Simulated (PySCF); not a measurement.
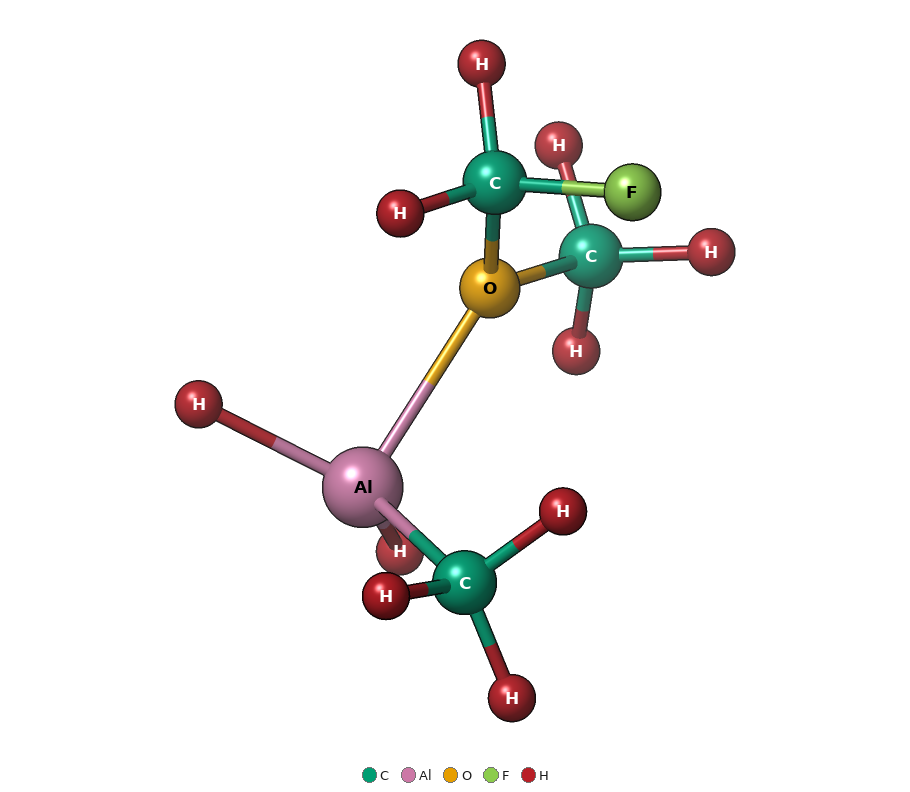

A ball-and-stick model of a molecule.

The computed structure is the end point of a PBE0-D3(BJ)/def2-SVP optimisation. No frequency run is at hand to confirm it as a minimum.

Description:

It has 16 atoms: 3 carbon, 10 hydrogen, 1 aluminium, 1 fluorine and 1 oxygen (C3H10AlFO). Its SMILES string is `[CH3][AlH2-][O+](C)CF`. Among its groups: C–F bond. The point group is C1. Coordination, clear cases only: 3 C tetrahedral; 1 O trigonal planar.

The parts below concern this one geometry. Atoms keep their numbers from picture to picture.

**Geometry**

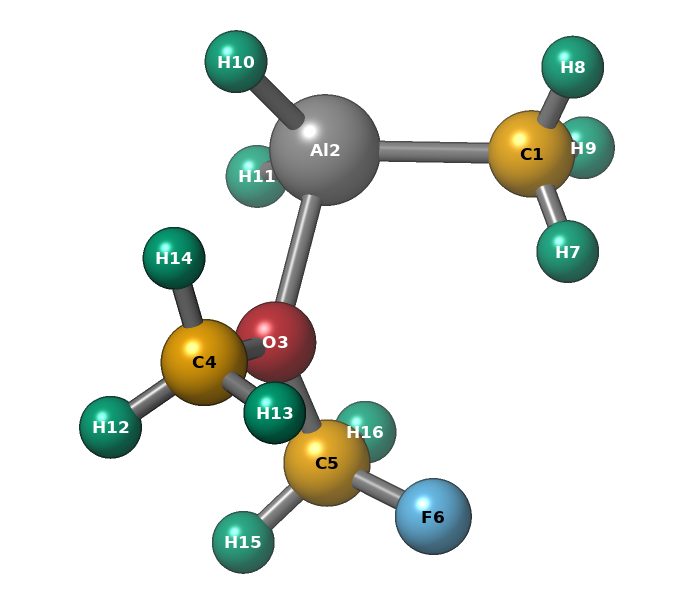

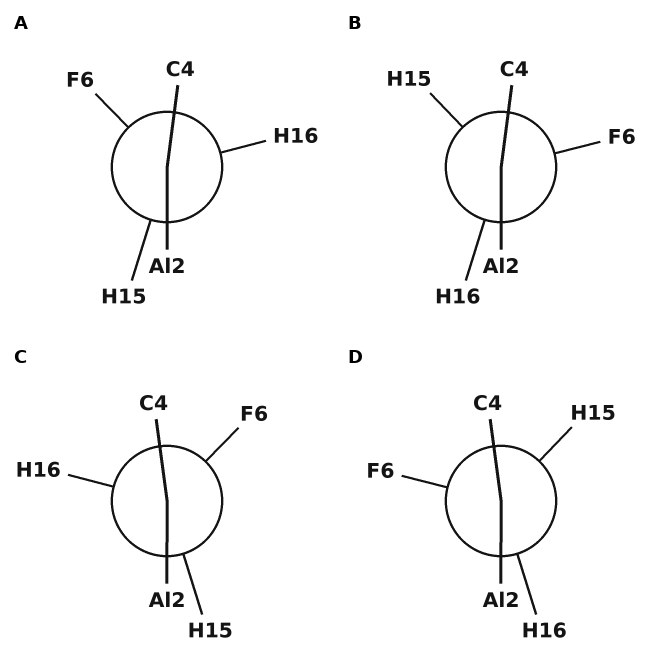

Distant atoms are faded towards the background colour. Bonds that would overlap in a projection are set slightly apart. No frequency run is at hand to confirm it as a minimum.

Which Newman projection shows the view along O3–C5, with O3 in front?

D. The torsion angle Al2–O3–C5–F6 is 104°, anticlinal.

**Dipole moment**

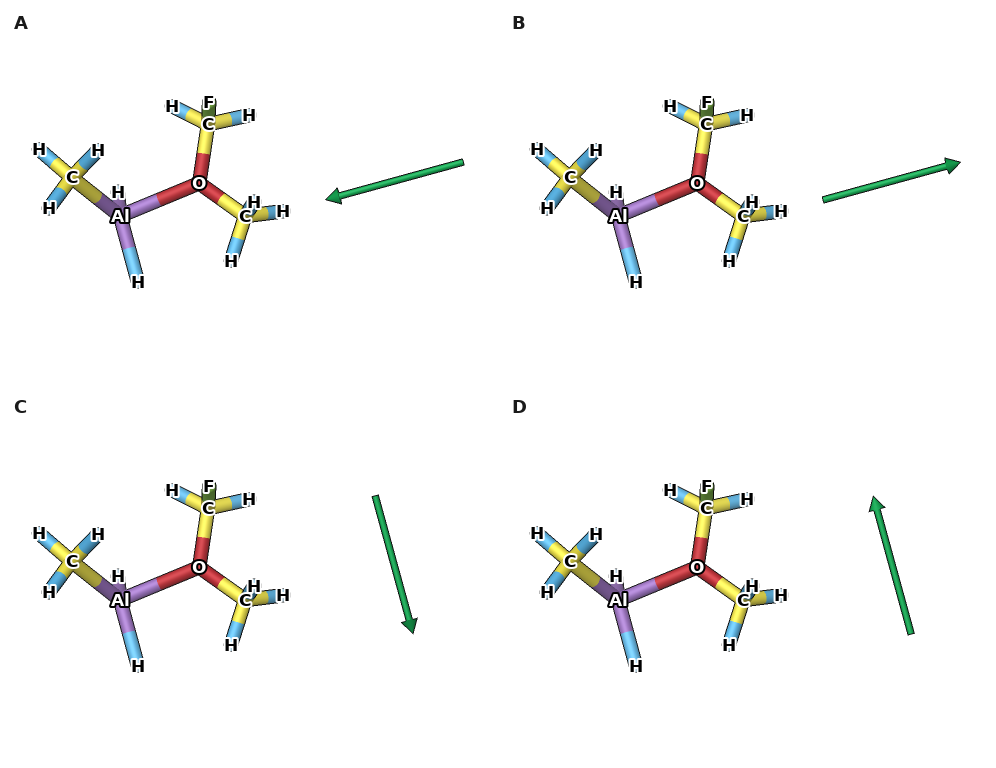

The same molecule four times, each with an arrow. No frequency run is at hand to confirm it as a minimum. Method: PBE0/def2-TZVP, gas phase (PySCF 2.14.0).

Which arrow points along the dipole moment, from the negative to the positive end?

B. The dipole moment is 4.11 D.

**Bond orders**

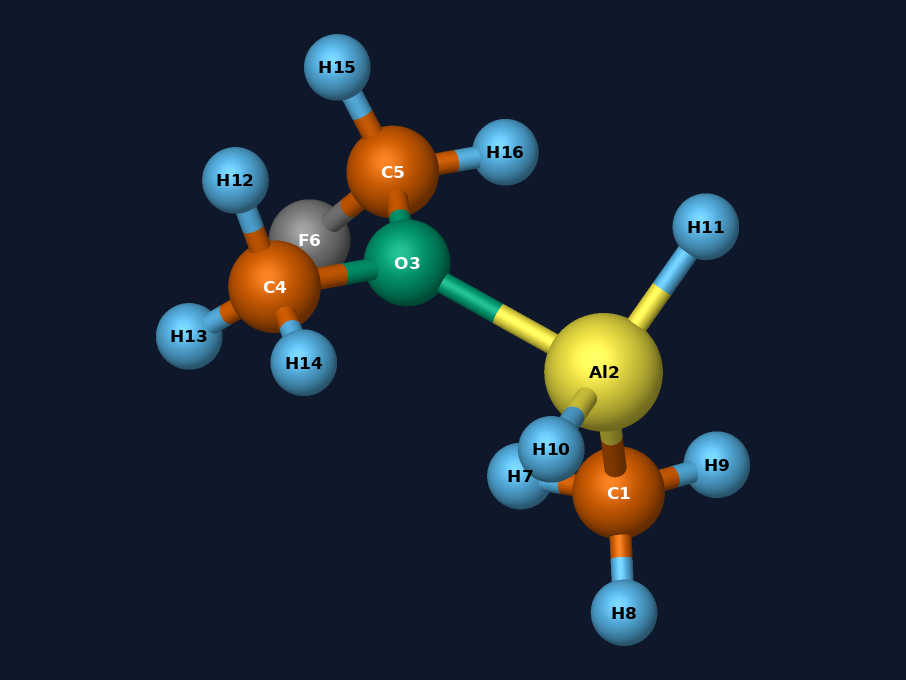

Every bond is drawn as one stick. No frequency run is at hand to confirm it as a minimum. Method: PBE0/def2-SVP (PySCF 2.14.0).

List the Mayer bond orders of C1–Al2, Al2–O3, O3–C4, O3–C5, C5–F6 (bonds between heavy atoms, one of each equivalent set).

```tsv
bond	Mayer order	length (Å)
C1–Al2	0.90	1.977
Al2–O3	0.28	2.054
O3–C4	0.85	1.427
O3–C5	0.94	1.392
C5–F6	1.02	1.353
```

**NMR shielding**

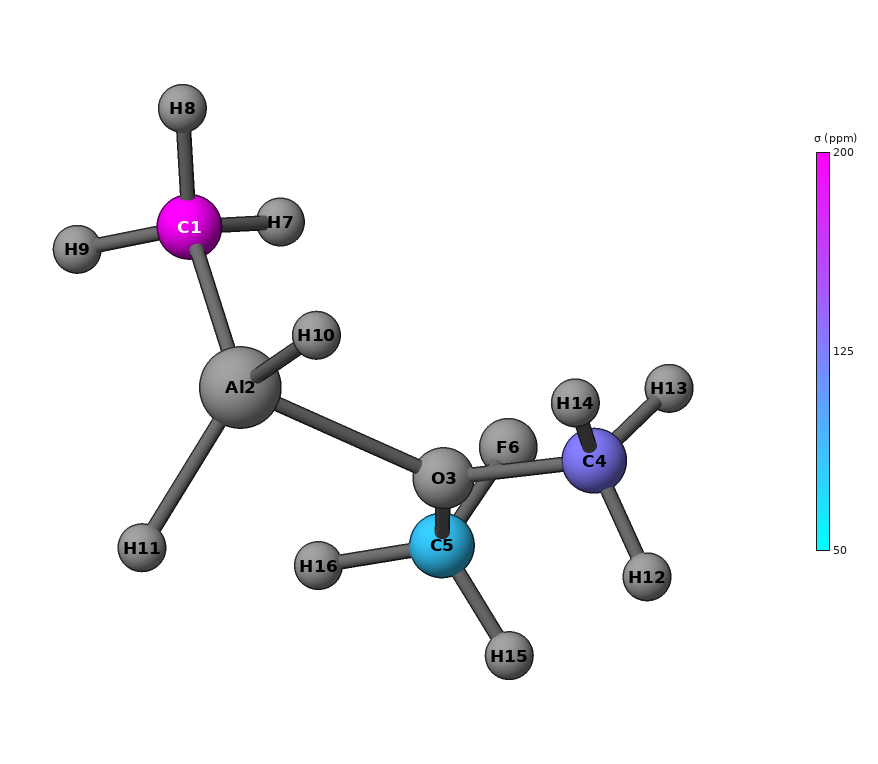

Atoms are coloured by their isotropic NMR shieldings (C only, the others grey). No frequency run is at hand to confirm it as a minimum. Properties computed with GIAO PBE0/def2-TZVP NMR shielding, non-relativistic, gas phase (PySCF 2.14.0).

List the isotropic NMR shieldings of the C atoms.

| atom | σ (ppm) |
| --- | --- |
| C1 | 198.9 |
| C4 | 127.3 |
| C5 | 82.0 |

**Quadrupole coupling**

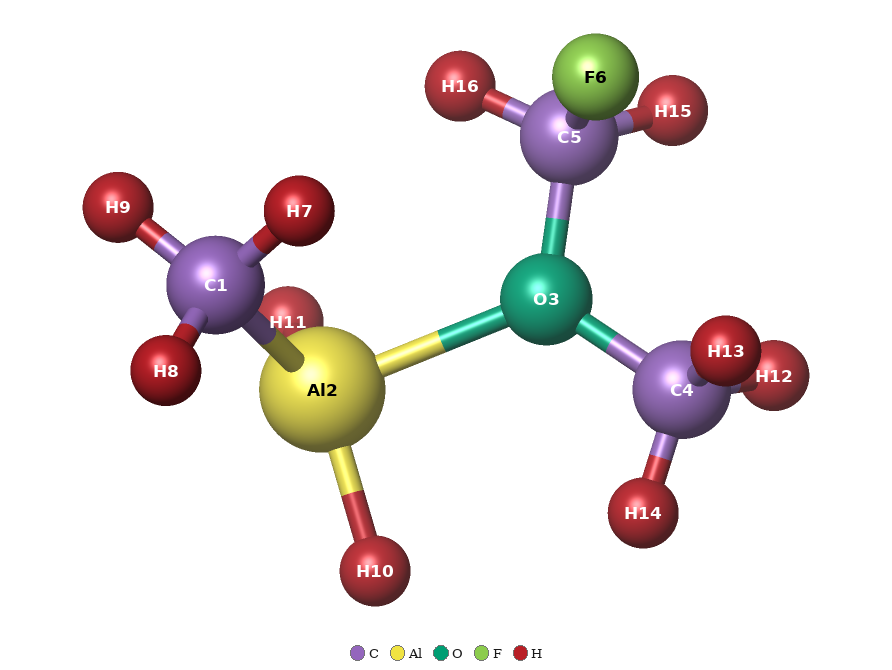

No frequency run is at hand to confirm it as a minimum. Electric field gradients from the ground-state density, PBE0/6-31G* (PySCF 2.14.0), non-relativistic apart from any core potentials.

Give the largest field-gradient component, the quadrupole coupling constant and the asymmetry for 27Al at Al2 (Q = 146.6 mb), 17O at O3 (Q = −25.6 mb).

```csv
atom,V_zz (a.u.),e²qQ/h (MHz),η
Al2,0.899,31.0,0.07
O3,−1.776,10.68,0.78
```

Wall-clock times with 16 atoms in the input: PBE0/6-31G* NMR shielding, 9.6 s; PBE0/def2-SVP NMR shielding, 13 s; PBE0/def2-TZVP NMR shielding, 34 s; PBE0-D3(BJ)/def2-SVP geometry optimisation, 53 s. They ran on one thread (processor not recorded). Each time covers all that its run computed.
